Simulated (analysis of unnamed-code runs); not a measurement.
# Configuration coordinates: C_N in AlN

C on an N site (C_N) in AlN (P6₃mc), in a supercell of 96 atoms, PBE. The upper curve is the defect before it captures an electron that waits at the conduction-band edge, the lower one after the capture. Points are runs on the straight line between the two relaxed structures, lines harmonic fits. The two panels have one scale, with a break between them.

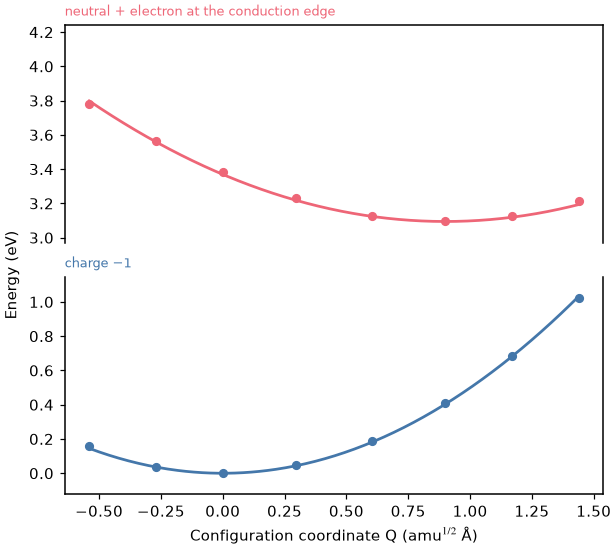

The two minima lie 0.90 amu¹ᐟ² Å apart, and the upper one is 3.09 eV higher. That 3.09 eV is the energy set free when the electron is captured; PBE makes gaps too small as a rule, so the true one is probably larger. The curves stay far apart near the minima, so no thermal barrier can be read off; the rate hangs on how far the vibrational states of the two overlap. The curvatures amount to vibrations of 65 meV below and 53 meV above; with the relaxation energies of 0.41 and 0.29 eV this gives Huang–Rhys factors of 6.4 and 5.5. The diagram follows a single effective mode.

Unless a measurement is named, the values are calculated.

Wall times in the study that this comes from, which may hold more runs than are used here, all on 4 threads of Arm Neoverse V2, shared host:

| run | level | formula | atoms | charge | k-mesh | cutoff | runs | wall time |
| --- | --- | --- | --- | --- | --- | --- | --- | --- |
| relaxation of atoms | PBE, spin-polarised | Al48CN47 | 96 | 0 | 1×1×1 | 420 eV | 1 | 2.7 min |
| relaxation of atoms | PBE | Al48CN47 | 96 | -1 | 1×1×1 | 420 eV | 1 | 26 s |
| write-host-input (post-processing) | PBE | AlN | 4 | 0 | – | – | 2 | 0.22 to 0.23 s each |
| relaxation of atoms | PBE | AlN | 48 | 0 | 1×1×2 | 420 eV | 1 | 4.3 s |
| SCF and fields at the nuclei, from a saved state | PBE, spin-polarised | Al48CN47 | 96 | 0 | 1×1×1 | 420 eV | 1 | 19 s |
| SCF, from a saved state | PBE | Al48CN47 | 96 | -1 | 1×1×1 | 420 eV | 9 | 7.4 to 10 s each |
| SCF, from a saved state | PBE, spin-polarised | Al48CN47 | 96 | 0 | 1×1×1 | 420 eV | 9 | 9 to 25 s each |
| SCF | PBE | AlN | 48 | 0 | 1×1×2 | 420 eV | 1 | 2.9 s |
| SCF and bands | PBE | AlN | 4 | 0 | 10×10×6 | 420 eV | 1 | 1.4 s |
| place-levels (post-processing) | PBE | Al48CN47 | 96 | 0 | – | – | 1 | 0.24 s |

Each time is that of one step. Some steps read the files of earlier runs, which need not all be listed here.
